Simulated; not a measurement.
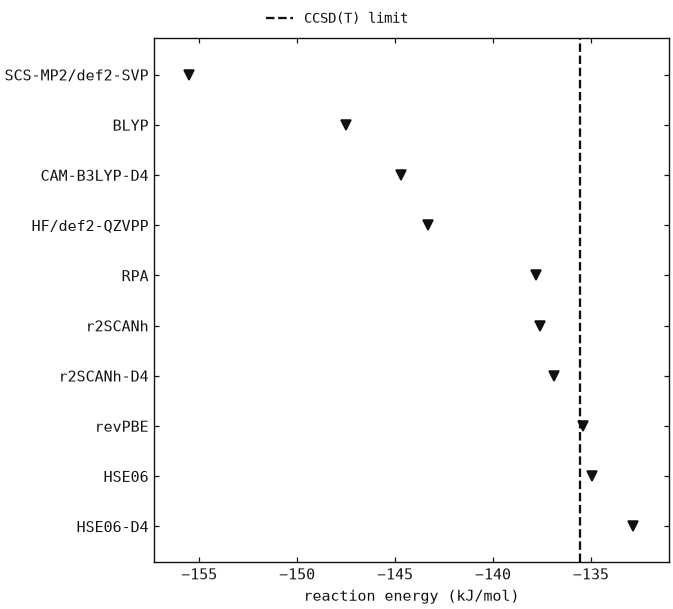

Electronic reaction energy of CH₅BClFSi (BC[SiH](F)Cl) + CH₄O (CO) → CH₅BO (BOC) + CH₄ClFSi (C[SiH](F)Cl) (SMILES in brackets) at several levels (functionals in def2-TZVPP unless a basis is named), isolated molecules at PBE0-D4 triple-zeta geometries, minima by their frequencies, no zero-point or thermal terms. The line is frozen-core CCSD(T) at the basis limit (MP2 extrapolated from triple and quadruple zeta, plus CCSD(T) less MP2 in a smaller set). RPA holds a correlation term that converges slowly with the basis, so part of the distance to the limit is basis error. No dispersion term is added to BLYP, r2SCANh, revPBE and HSE06. The distance of SCS-MP2/def2-SVP to the limit includes basis error.

Q: Which level comes closest to the line (CCSD(T) limit), and which misses most?

A: Closest revPBE (−135.4 kJ/mol), against −135.6 kJ/mol; farthest SCS-MP2/def2-SVP (−155.5 kJ/mol).

Q: What do zero-point energy and temperature add?

A: Zero-point change 3.1 kJ/mol; at 298.15 K and 1 bar the CCSD(T) limit plus thermal terms gives an enthalpy of reaction of −134.1 and a free energy of −132.0 kJ/mol (harmonic PBE0-D4 modes, ideal gas).

Note: one conformer of each flexible molecule.
